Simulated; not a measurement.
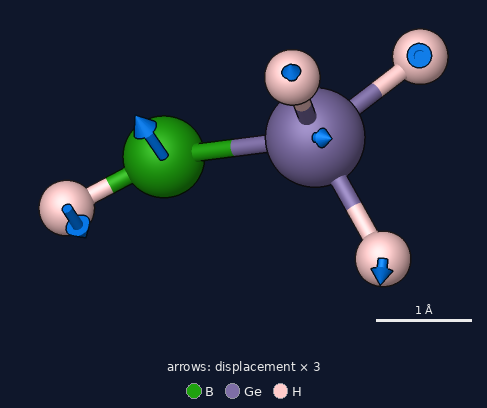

A relaxation of BGeH₄ (multiplicity 2). The starting structure is drawn; blue arrows show the displacements, magnified 3 times. The two geometries are superimposed by the best rigid fit.

A ball-and-stick model, seen at a tilt.

Method: UKS PBE0-D4/def2-TZVP.

Input file:
```yaml
crystal:
  periodic: [false, false, false]
  atoms:
    - {symbol: B, position_ang: [0.726540, -0.954040, 0.860750]}
    - {symbol: Ge, position_ang: [-0.263950, 0.388510, -0.134290]}
    - {symbol: H, position_ang: [1.303790, -1.940720, 0.686530]}
    - {symbol: H, position_ang: [-1.444440, -0.130030, -0.902830]}
    - {symbol: H, position_ang: [0.543700, 1.119780, -1.165650]}
    - {symbol: H, position_ang: [-0.865630, 1.516500, 0.655500]}
basis:
  gaussian: {orbitals: def2-TZVP}
magnetization: {spin_polarized: true, initial_magnetization: 1}
hamiltonian: {xc: pbe0, dispersion: d4}
relax: {f_tol: 0.005, max_steps: 200}
```

Launched with:
```bash
dft run in.yaml --threads 2 --pin off --events-out ev --progress --plain --max-ram 4352MiB
```

What did the optimiser do to the structure, and how much energy did it gain?

The largest move after the best rigid fit is that of B1, 0.22 Å. Largest moves by element: B 0.22 Å, H 0.19 Å, Ge 0.08 Å. Among the contacts that change: B1–Ge2 1.943 → 2.034 Å, Ge2–H4 1.501 → 1.543 Å, B1–H3 1.156 → 1.192 Å. Among the angles between lasting bonds that change: B1–Ge2–H5 114.5° → 105.9°, B1–Ge2–H6 117.0° → 110.8°, H4–Ge2–H6 102.3° → 108.2°. Among other motions, groups turn about B1–Ge2 by about 40°. Over 15 accepted moves (19 points after the start) the energy falls by 17.5 kJ/mol. The largest force component goes from 0.83 to 0.0022 eV/Å. The line search rejected the trial steps at points 6, 8, 13, 16 of the run, counted from 0. The run took 43 s on 2 threads of Arm Neoverse V2, on a shared host.
